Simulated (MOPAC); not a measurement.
# CH4BrFSn (SMILES [CH3][SnH]([F])[Br]) at AM1

Aim: the vertical ionisation energy of CH4BrFSn at AM1, from 2 runs. 

Program for the calculation: MOPAC 23.2.5.

**1. The molecule**

The species is CH4BrFSn (8 atoms), meant as a singlet with charge 0. As SMILES, `[CH3][SnH]([F])[Br]`. Geometry: optimised at AM1.

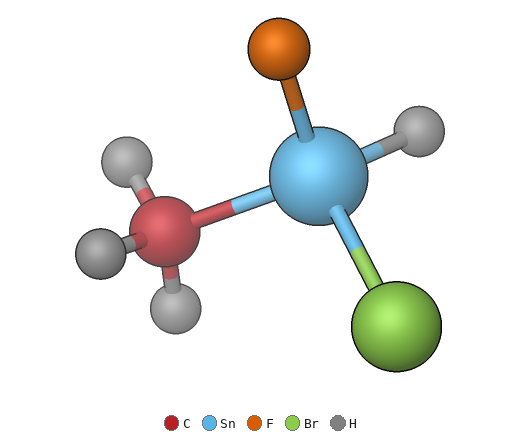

Viewed from a chosen angle; carbon red, tin blue, fluorine orange, bromine green, hydrogen grey.

**2. The harmonic vibrations at AM1**

job.mop reads:

```
am1 thermo(298,398,100) force threads=1 aux(precision=6)
CH4BrFSn frequencies
[CH3][SnH]([F])[Br]
C -0.247096 1 1.115738 1 0.175752 1
Sn 0.310419 1 -0.819215 1 -0.323673 1
F 1.794985 1 -1.196083 1 0.780194 1
Br -1.499781 1 -2.401907 1 0.316266 1
H -0.484546 1 1.213086 1 1.259143 1
H 0.590439 1 1.816183 1 -0.046515 1
H -1.138556 1 1.461010 1 -0.393932 1
H 0.795233 1 -1.091379 1 -1.883829 1
```

Started as:

```console
mopac job.mop
```

job.out:

```text
MOPAC v23.2.5
AM1 CALCULATION RESULTS

 *  AM1        - The AM1 Hamiltonian to be used
 *  FORCE      - FORCE CALCULATION SPECIFIED
 *  THREADS=1  - MULTI-THREADING NOT USED
 *  AUX        - OUTPUT AUXILIARY INFORMATION
 *  THERMO     - THERMODYNAMIC QUANTITIES TO BE CALCULATED
am1 thermo(298,398,100) force threads=1 aux(precision=6)
 CH4BrFSn frequencies
 [CH3][SnH]([F])[Br]
   ATOM   CHEMICAL          X               Y               Z
  NUMBER   SYMBOL      (ANGSTROMS)     (ANGSTROMS)     (ANGSTROMS)

     1       C         -0.24709600  *   1.11573800  *   0.17575200  *
     2      Sn          0.31041900  *  -0.81921500  *  -0.32367300  *
     3       F          1.79498500  *  -1.19608300  *   0.78019400  *
[... 4 lines of this table left out ...]
     8       H          0.79523300  *  -1.09137900  *  -1.88382900  *

          CARTESIAN COORDINATES

    NO.       ATOM           X           Y           Z

     1         C         -0.2471      1.1157      0.1758
     2        Sn          0.3104     -0.8192     -0.3237
     3         F          1.7950     -1.1961      0.7802
[... 4 lines of this table left out ...]
     8         H          0.7952     -1.0914     -1.8838

           Empirical Formula: C H4 Sn F Br  =     8 atoms

      MOLECULAR POINT GROUP   :   C1

      RHF CALCULATION, NO. OF DOUBLY OCCUPIED LEVELS = 13

          HEAT OF FORMATION =     -79.916197 KCALS/MOLE

          CARTESIAN COORDINATE DERIVATIVES

   NUMBER  ATOM         X            Y            Z

     1       C     -0.000318     0.002722     0.002698
     2      Sn     -0.009663    -0.011207    -0.000561
     3       F      0.010872     0.017887     0.001134
[... 4 lines of this table left out ...]
     8       H     -0.002232    -0.009368     0.006067

 DIPOLE           X         Y         Z       TOTAL
 POINT-CHG.    -0.959    -2.238    -2.875     3.768
 HYBRID        -1.082     1.193    -0.425     1.665
 SUM           -2.041    -1.046    -3.301     4.019

          GRADIENT NORM =   0.04318

          MOLECULAR WEIGHT =  233.64

          ROTATIONAL CONSTANTS IN CM(-1)

          A =    0.14417763   B =    0.04083912   C =    0.03584415

           PRINCIPAL MOMENTS OF INERTIA IN UNITS OF 10**(-40)*GRAM-CM**2

          A =      194.1546   B =      685.4396   C =      780.9574

          ORIENTATION OF MOLECULE IN FORCE CALCULATION

    NO.       ATOM         X         Y         Z

     1          C      -2.2644    0.1899   -0.7223
     2         Sn      -0.1897    0.1899   -0.7223
     3          F       0.2950    2.0146   -0.7223
[... 4 lines of this table left out ...]
     8          H       0.5700   -0.5051   -2.0197

    FIRST DERIVATIVES WILL BE USED IN THE CALCULATION OF SECOND DERIVATIVES

          ESTIMATED TIME TO COMPLETE CALCULATION =        0.38 SECONDS

    FOR POINT-GROUP C1   THERE ARE   1 UNIQUE SYMMETRY FUNCTIONS.

 STEP:   1 TIME =     0.01 SECS, INTEGRAL =      0.01 TIME LEFT: 172799.99
 STEP:   2 TIME =     0.01 SECS, INTEGRAL =      0.02 TIME LEFT: 172799.98
 STEP:   3 TIME =     0.01 SECS, INTEGRAL =      0.02 TIME LEFT: 172799.98
 STEP:   4 TIME =     0.00 SECS, INTEGRAL =      0.02 TIME LEFT: 172799.98
 STEP:   5 TIME =     0.00 SECS, INTEGRAL =      0.02 TIME LEFT: 172799.98
 STEP:   6 TIME =     0.00 SECS, INTEGRAL =      0.02 TIME LEFT: 172799.98
 STEP:   7 TIME =     0.01 SECS, INTEGRAL =      0.03 TIME LEFT: 172799.97
 STEP:   8 TIME =     0.01 SECS, INTEGRAL =      0.04 TIME LEFT: 172799.96
 STEP:   9 TIME =     0.01 SECS, INTEGRAL =      0.05 TIME LEFT: 172799.95
 STEP:  10 TIME =     0.01 SECS, INTEGRAL =      0.05 TIME LEFT: 172799.95
 STEP:  11 TIME =     0.00 SECS, INTEGRAL =      0.05 TIME LEFT: 172799.95
 STEP:  12 TIME =     0.00 SECS, INTEGRAL =      0.05 TIME LEFT: 172799.95
 STEP:  13 TIME =     0.01 SECS, INTEGRAL =      0.06 TIME LEFT: 172799.94
 STEP:  14 TIME =     0.01 SECS, INTEGRAL =      0.07 TIME LEFT: 172799.93
 STEP:  15 TIME =     0.01 SECS, INTEGRAL =      0.08 TIME LEFT: 172799.92
 STEP:  16 TIME =     0.00 SECS, INTEGRAL =      0.08 TIME LEFT: 172799.92
 STEP:  17 TIME =     0.01 SECS, INTEGRAL =      0.09 TIME LEFT: 172799.91
 STEP:  18 TIME =     0.01 SECS, INTEGRAL =      0.09 TIME LEFT: 172799.91
 STEP:  19 TIME =     0.01 SECS, INTEGRAL =      0.10 TIME LEFT: 172799.90
 STEP:  20 TIME =     0.00 SECS, INTEGRAL =      0.10 TIME LEFT: 172799.90
 STEP:  21 TIME =     0.01 SECS, INTEGRAL =      0.11 TIME LEFT: 172799.89
 STEP:  22 TIME =     0.01 SECS, INTEGRAL =      0.12 TIME LEFT: 172799.88
 STEP:  23 TIME =     0.01 SECS, INTEGRAL =      0.12 TIME LEFT: 172799.88
 STEP:  24 TIME =     0.00 SECS, INTEGRAL =      0.12 TIME LEFT: 172799.88

(To convert to Hartree/Bohr^2, multiply by (10^(-21) x N x a0^2)/(4.184 x 627.51) =  0.0642)

           FORCE MATRIX IN MILLIDYNES/ANGSTROM

                  C  1      Sn  2       F  3      Br  4       H  5       H  6
 ------------------------------------------------------------------------------
     C    1  11.294709
    Sn    2   1.576271   7.048917
     F    3   0.145602   4.412734   4.447257
    Br    4   0.093345   1.002832   0.113267   1.113469
     H    5   4.707468   0.253646   0.021111   0.010623   5.375450
     H    6   4.671972   0.255657   0.021521   0.014258   0.590519   5.343669
     H    7   4.706539   0.245492   0.025638   0.009996   0.592948   0.589561
     H    8   0.129118   2.066607   0.121645   0.081408   0.022664   0.022764

                  H  7       H  8
 ------------------------------
     H    7   5.381428
     H    8   0.017477   2.006703

          HEAT OF FORMATION =     -79.916197 KCALS/MOLE

          ZERO POINT ENERGY      27.749 KCAL/MOL

           NORMAL COORDINATE ANALYSIS (Total motion = 1 Angstrom)

   Root No.       1         2         3         4         5         6         7         8

                 1 A       2 A       3 A       4 A       5 A       6 A       7 A       8 A

                  50.4     110.5     137.1     162.4     195.3     482.1     529.9     562.5

           1    0.0013    0.0238   -0.0017   -0.0189   -0.0504    0.1818    0.0358    0.0157
[... 22 lines of this table left out ...]
          24   -0.0021   -0.0168   -0.0934    0.0203   -0.1581   -0.0721    0.2816   -0.1159

   Root No.       9        10        11        12        13        14        15        16

                 9 A      10 A      11 A      12 A      13 A      14 A      15 A      16 A

                 645.8     650.8     685.5    1301.6    1390.2    1395.0    1838.8    3054.8

           1    0.0058   -0.0034    0.0161   -0.0726   -0.0006   -0.0018   -0.0013    0.0002
[... 22 lines of this table left out ...]
          24   -0.1293   -0.1023   -0.0423    0.0009   -0.0016    0.0009    0.7717   -0.0000

   Root No.      17        18

                17 A      18 A

                3061.2    3156.6

           1   -0.0003   -0.0241
[... 22 lines of this table left out ...]
          24    0.0000   -0.0003

           MASS-WEIGHTED COORDINATE ANALYSIS (NORMAL COORDINATES)

   Root No.       1         2         3         4         5         6         7         8

                 1 A       2 A       3 A       4 A       5 A       6 A       7 A       8 A

                  50.4     110.5     137.1     162.4     195.3     482.1     529.9     562.5

           1    0.0081    0.0929   -0.0051   -0.0716   -0.0708    0.8068    0.2091    0.0964
[... 22 lines of this table left out ...]
          24   -0.0038   -0.0190   -0.0816    0.0223   -0.0644   -0.0927    0.4772   -0.2066

   Root No.       9        10        11        12        13        14        15        16

                 9 A      10 A      11 A      12 A      13 A      14 A      15 A      16 A

                 645.8     650.8     685.5    1301.6    1390.2    1395.0    1838.8    3054.8

           1    0.0361   -0.0225    0.0552   -0.4260   -0.0034   -0.0101   -0.0044    0.0012
[... 22 lines of this table left out ...]
          24   -0.2319   -0.1936   -0.0420    0.0016   -0.0027    0.0015    0.7814   -0.0000

   Root No.      17        18

                17 A      18 A

                3061.2    3156.6

           1   -0.0015   -0.1457
[... 22 lines of this table left out ...]
          24    0.0001   -0.0005

          DESCRIPTION OF VIBRATIONS

 VIBRATION          1    1A          ATOM PAIR     ENERGY CONTRIBUTION    RADIAL
 FREQUENCY            50.36         C 1 -- H 7         +33.8% (999.0%)      0.2%
 TRANSITION DIPOLE   0.0207         C 1 -- H 6         +33.4% (999.0%)      0.3%
 TRAVEL (Ang.)       0.0000         C 1 -- H 5         +32.6% (999.0%)      0.0%
 REDUCED MASS        0.3303         C 1 -- Sn2          +0.2% ( 96.8%)      3.2%
 EFFECTIVE MASS     12.5843
 FORCE CONSTANT      0.0005

 VIBRATION          2    2A          ATOM PAIR     ENERGY CONTRIBUTION    RADIAL
 FREQUENCY           110.52         C 1 -- Sn2         +29.4% (570.0%)      6.0%
 TRANSITION DIPOLE   0.4372         C 1 -- H 7         +25.8% (533.9%)     14.5%
 TRAVEL (Ang.)       0.3308         C 1 -- H 5         +25.7% (533.7%)     28.0%
 REDUCED MASS        5.5767         C 1 -- H 6         +17.5% (440.1%)     98.6%
 EFFECTIVE MASS    255.8301
 FORCE CONSTANT      0.0401

 VIBRATION          3    3A          ATOM PAIR     ENERGY CONTRIBUTION    RADIAL
 FREQUENCY           137.14         C 1 -- Sn2         +28.2% (249.1%)      0.0%
 TRANSITION DIPOLE   1.1361         C 1 -- H 5         +23.9% (229.4%)     33.2%
 TRAVEL (Ang.)       0.2295         C 1 -- H 7         +22.5% (222.6%)     23.5%
 REDUCED MASS        9.3334         C 1 -- H 6         +18.8% (203.5%)     98.9%
 EFFECTIVE MASS     90.0877
 FORCE CONSTANT      0.1034

 VIBRATION          4    4A          ATOM PAIR     ENERGY CONTRIBUTION    RADIAL
 FREQUENCY           162.40         C 1 -- Sn2         +28.3% (316.5%)      3.3%
 TRANSITION DIPOLE   1.0035         C 1 -- H 6         +25.1% (298.2%)      2.2%
 TRAVEL (Ang.)       0.2386         C 1 -- H 5         +23.5% (288.3%)     60.0%
 REDUCED MASS        7.2924         C 1 -- H 7         +19.5% (262.8%)     87.9%
 EFFECTIVE MASS    114.4220
 FORCE CONSTANT      0.1133

 VIBRATION          5    5A          ATOM PAIR     ENERGY CONTRIBUTION    RADIAL
 FREQUENCY           195.26         Sn2 -- Br4         +42.8% (107.3%)     99.9%
 TRANSITION DIPOLE   1.9928         C 1 -- Sn2         +17.8% ( 69.2%)      4.5%
 TRAVEL (Ang.)       0.0877         Sn2 -- F 3         +12.8% ( 58.8%)      2.4%
 REDUCED MASS       44.8837         Sn2 -- H 8         +10.4% ( 52.9%)     15.6%
 EFFECTIVE MASS    108.1516
 FORCE CONSTANT      1.0083

 VIBRATION          6    6A          ATOM PAIR     ENERGY CONTRIBUTION    RADIAL
 FREQUENCY           482.08         C 1 -- Sn2         +31.4% (143.8%)     99.8%
 TRANSITION DIPOLE   0.2574         C 1 -- H 5         +23.1% (123.2%)      9.9%
 TRAVEL (Ang.)       0.1552         C 1 -- H 7         +21.8% (119.7%)     14.9%
 REDUCED MASS        5.8035         C 1 -- H 6         +21.7% (119.4%)     17.7%
 EFFECTIVE MASS     21.8819
 FORCE CONSTANT      0.7947

 VIBRATION          7    7A          ATOM PAIR     ENERGY CONTRIBUTION    RADIAL
 FREQUENCY           529.87         Sn2 -- H 8         +37.7% ( 87.3%)      0.7%
 TRANSITION DIPOLE   1.2939         C 1 -- H 6         +24.7% ( 70.6%)      0.4%
 TRAVEL (Ang.)       0.4379         C 1 -- H 5         +17.4% ( 59.4%)     21.6%
 REDUCED MASS        0.6636         C 1 -- H 7         +10.0% ( 45.0%)      5.0%
 EFFECTIVE MASS      4.1004
 FORCE CONSTANT      0.1098

 VIBRATION          8    8A          ATOM PAIR     ENERGY CONTRIBUTION    RADIAL
 FREQUENCY           562.49         Sn2 -- H 8         +40.6% ( 85.2%)      0.6%
 TRANSITION DIPOLE   0.8924         C 1 -- H 7         +26.9% ( 69.3%)      3.3%
 TRAVEL (Ang.)       0.4792         C 1 -- H 6         +12.7% ( 47.7%)      9.1%
 REDUCED MASS        0.5220         C 1 -- H 5         +12.4% ( 47.1%)      7.7%
 EFFECTIVE MASS      2.6202
 FORCE CONSTANT      0.0973

 VIBRATION          9    9A          ATOM PAIR     ENERGY CONTRIBUTION    RADIAL
 FREQUENCY           645.76         C 1 -- H 7         +28.5% ( 80.1%)     10.4%
 TRANSITION DIPOLE   1.1446         C 1 -- H 6         +28.4% ( 79.9%)      8.3%
 TRAVEL (Ang.)       0.4029         C 1 -- H 5         +16.7% ( 61.3%)      0.0%
 REDUCED MASS        0.6433         C 1 -- Sn2         +12.7% ( 53.4%)      0.0%
 EFFECTIVE MASS      5.9020
 FORCE CONSTANT      0.1581

 VIBRATION         10   10A          ATOM PAIR     ENERGY CONTRIBUTION    RADIAL
 FREQUENCY           650.78         C 1 -- H 5         +34.0% ( 89.1%)      9.6%
 TRANSITION DIPOLE   1.1903         C 1 -- H 6         +23.0% ( 73.2%)      6.8%
 TRAVEL (Ang.)       0.4539         C 1 -- H 7         +19.5% ( 67.5%)      4.2%
 REDUCED MASS        0.5030         C 1 -- Sn2         +13.3% ( 55.8%)      1.6%
 EFFECTIVE MASS      5.3780
 FORCE CONSTANT      0.1255

 VIBRATION         11   11A          ATOM PAIR     ENERGY CONTRIBUTION    RADIAL
 FREQUENCY           685.51         Sn2 -- F 3         +63.3% ( 89.7%)     99.9%
 TRANSITION DIPOLE   2.2066         C 1 -- H 7          +8.2% ( 32.3%)     16.8%
 TRAVEL (Ang.)       0.0932         C 1 -- H 5          +7.2% ( 30.2%)      3.9%
 REDUCED MASS       11.3158         Sn2 -- H 8          +7.1% ( 30.1%)      1.6%
 EFFECTIVE MASS     25.1430
 FORCE CONSTANT      3.1331

 VIBRATION         12   12A          ATOM PAIR     ENERGY CONTRIBUTION    RADIAL
 FREQUENCY          1301.61         C 1 -- H 5         +31.4% ( 53.5%)      2.6%
 TRANSITION DIPOLE   0.4595         C 1 -- H 7         +30.6% ( 52.7%)      2.6%
 TRAVEL (Ang.)       0.2887         C 1 -- H 6         +29.9% ( 52.2%)      2.7%
 REDUCED MASS        0.6215         C 1 -- Sn2          +8.1% ( 27.2%)     99.9%
 EFFECTIVE MASS      2.3542
 FORCE CONSTANT      0.6203

 VIBRATION         13   13A          ATOM PAIR     ENERGY CONTRIBUTION    RADIAL
 FREQUENCY          1390.22         C 1 -- H 6         +50.6% ( 61.4%)      0.5%
 TRANSITION DIPOLE   0.2583         C 1 -- H 7         +33.9% ( 50.2%)      4.0%
 TRAVEL (Ang.)       0.3312         C 1 -- H 5         +10.1% ( 27.4%)     40.2%
 REDUCED MASS        0.4422         C 1 -- Sn2          +5.3% ( 19.9%)      0.0%
 EFFECTIVE MASS      1.6211
 FORCE CONSTANT      0.5036

 VIBRATION         14   14A          ATOM PAIR     ENERGY CONTRIBUTION    RADIAL
 FREQUENCY          1394.98         C 1 -- H 5         +53.2% ( 62.9%)      0.3%
 TRANSITION DIPOLE   0.2791         C 1 -- H 7         +29.5% ( 46.9%)      5.5%
 TRAVEL (Ang.)       0.3298         C 1 -- H 6         +11.9% ( 29.8%)     29.4%
 REDUCED MASS        0.4443         C 1 -- Sn2          +5.3% ( 19.9%)      0.1%
 EFFECTIVE MASS      1.6247
 FORCE CONSTANT      0.5094

 VIBRATION         15   15A          ATOM PAIR     ENERGY CONTRIBUTION    RADIAL
 FREQUENCY          1838.76         Sn2 -- H 8        +100.0% (100.0%)    100.0%
 TRANSITION DIPOLE   0.3887
 TRAVEL (Ang.)       0.1916
 REDUCED MASS        0.9993
 EFFECTIVE MASS      1.1977
 FORCE CONSTANT      1.9906

 VIBRATION         16   16A          ATOM PAIR     ENERGY CONTRIBUTION    RADIAL
 FREQUENCY          3054.79         C 1 -- H 6         +66.3% ( 83.8%)     98.9%
 TRANSITION DIPOLE   0.1801         C 1 -- H 5         +27.3% ( 53.8%)     92.0%
 TRAVEL (Ang.)       0.2020         C 1 -- H 7          +5.5% ( 24.1%)     58.9%
 REDUCED MASS        0.5410         C 1 -- Sn2          +0.9% (  9.6%)      0.0%
 EFFECTIVE MASS      1.4873
 FORCE CONSTANT      2.9746

 VIBRATION         17   17A          ATOM PAIR     ENERGY CONTRIBUTION    RADIAL
 FREQUENCY          3061.24         C 1 -- H 7         +58.1% ( 78.5%)     98.4%
 TRANSITION DIPOLE   0.1950         C 1 -- H 5         +36.9% ( 62.6%)     94.7%
 TRAVEL (Ang.)       0.2097         C 1 -- H 6          +4.1% ( 20.7%)     47.9%
 REDUCED MASS        0.5010         C 1 -- Sn2          +0.9% (  9.7%)      0.0%
 EFFECTIVE MASS      1.4891
 FORCE CONSTANT      2.7662

 VIBRATION         18   18A          ATOM PAIR     ENERGY CONTRIBUTION    RADIAL
 FREQUENCY          3156.60         C 1 -- H 7         +36.1% ( 57.7%)     97.8%
 TRANSITION DIPOLE   0.1669         C 1 -- H 5         +35.4% ( 57.1%)     97.7%
 TRAVEL (Ang.)       0.2544         C 1 -- H 6         +28.4% ( 51.2%)     96.6%
 REDUCED MASS        0.3302         C 1 -- Sn2          +0.2% (  3.8%)     99.4%
 EFFECTIVE MASS      1.1225
 FORCE CONSTANT      1.9384

      SYMMETRY NUMBER FOR POINT-GROUP C1  =  1

          SYSTEM IS A GROUND STATE

 [CH3][SnH]([F])[Br]
 CH4BrFSn frequencies

          MOLECULE IS NOT LINEAR

          THERE ARE 18 GENUINE VIBRATIONS IN THIS SYSTEM
          THIS THERMODYNAMICS CALCULATION IS LIMITED TO
          MOLECULES WHICH HAVE NO INTERNAL ROTATIONS

                    CALCULATED THERMODYNAMIC PROPERTIES
                                          *
   TEMP. (K)   PARTITION FUNCTION   H.O.F.    ENTHALPY  HEAT CAPACITY ENTROPY
                                   KCAL/MOL   CAL/MOLE    CAL/K/MOL  CAL/K/MOL

 298.00  VIB.     0.1022D+03                  2786.3523    16.2573    18.5458
         ROT.     0.3637D+06                   888.2803     2.9808    28.4250
         INT.     0.3719D+08                  3674.6326    19.2381    46.9708
[... 13 lines of this table left out ...]
         TOT.                      -77.344    7727.5785    27.1075    96.6395

   *: NOTE: HEATS OF FORMATION ARE RELATIVE TO THE
            ELEMENTS IN THEIR STANDARD STATE AT 298K
              (=  Standard Enthalpy of Formation).

            Hvib:  Zero-point energy is not included.
                   frequencies of less than zero cm-1 are not included.
            Hrot = (3/2)RT
            Htra = (3/2)RT + pV = (5/2)RT

            Heat capacity is Cp, not Cv

           FORCE CONSTANT IN CARTESIAN COORDINATES (Millidynes/A)

    ATOM   CHEMICAL       X               Y               Z
   NUMBER   SYMBOL  FORCE CONSTANT  FORCE CONSTANT  FORCE CONSTANT

      1       C        4.872757        7.241469        7.172970
      2      Sn        3.371161        5.451324        2.700997
      3       F        0.464880        4.149366        0.169219
[... 4 lines of this table left out ...]
      8       H        0.554416        0.516832        1.296448

 *                    *
 * JOB ENDED NORMALLY *
 *                    *

 TOTAL JOB TIME:             0.17 SECONDS

 == MOPAC DONE ==
```

It took 0.2 s on 1 thread of Arm Neoverse N1, shared host.

(Continued in part 2 of 2.)
